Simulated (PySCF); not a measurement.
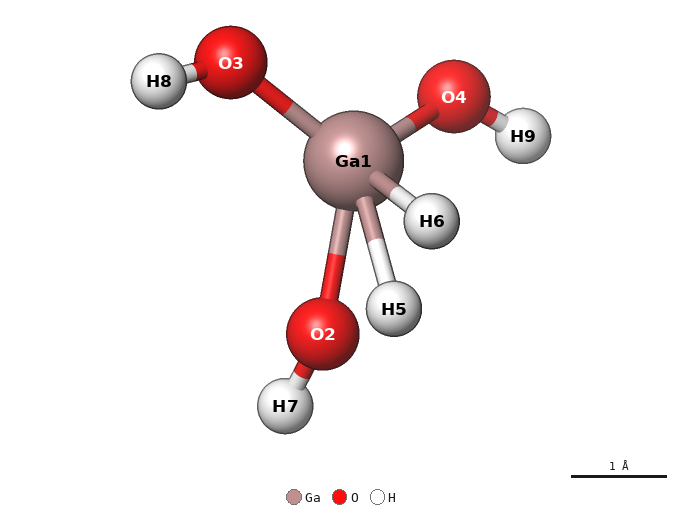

(Drawn from a calculation with PySCF.)

Orthographic view with a scale bar. Geometry: start.

Reconstruct the coordinates (Å) as seen: x to the right, y up, z towards the viewer, origin at the mean of the atomic positions.

```xyz
9
GaH5O3
Ga   0.03   0.42  -0.05
O   -0.29  -1.42  -0.12
O   -1.27   1.47   0.35
O    1.10   1.11  -1.21
H    0.46  -1.15   0.97
H    0.86  -0.22   1.36
H   -0.69  -2.18  -0.53
H   -2.04   1.27   0.89
H    1.84   0.69  -1.65
```

The PBE0-D4/def2-SVP run behind this (9 atoms in its input) took 94 s on 4 threads of Arm Neoverse V2. The host was shared, so the time is rough.
